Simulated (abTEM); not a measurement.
# Atom columns of Ag₃SI along [001]: a STEM simulation

Ag₃SI in the cubic space group Pm3̄m, with a = 4.991 Å. Multislice simulation (abTEM) with 100 keV electrons focused to a probe of 21 mrad half-angle, through 40 Å of crystal along [001], averaged over 2 snapshots of vibrating atoms. The potential is that of free atoms plus the change by bonding from a PBE density from GPAW (a 450 eV cutoff and 4 × 4 × 4 k-points). The annular bright-field detector collects from 10 to 21 mrad. Symbols in the lower left quarter mark the atom columns.

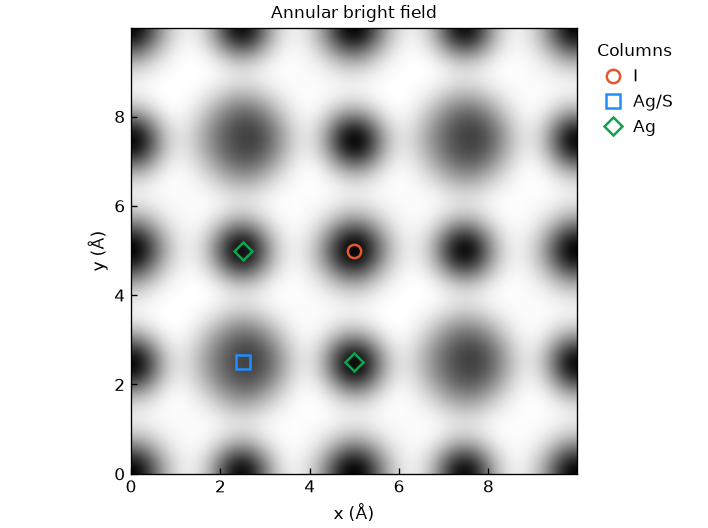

In the annular bright field atoms are dark: the I column lies about 46 % under the open gap, Ag about 44 % and Ag/S about 33 %. The Ag/S column, the heaviest one, isn't the darkest, so darkness doesn't rank the columns by weight here. In the length of one repeat the Ag/S column holds two atoms and the I column one.

The structure is taken as given: this run doesn't tell whether it is the form that the compound takes at room conditions.

Measured cost: 7.5 s on 1 thread of Arm Neoverse V2, shared host (abTEM, STEM image, Ag3SI).
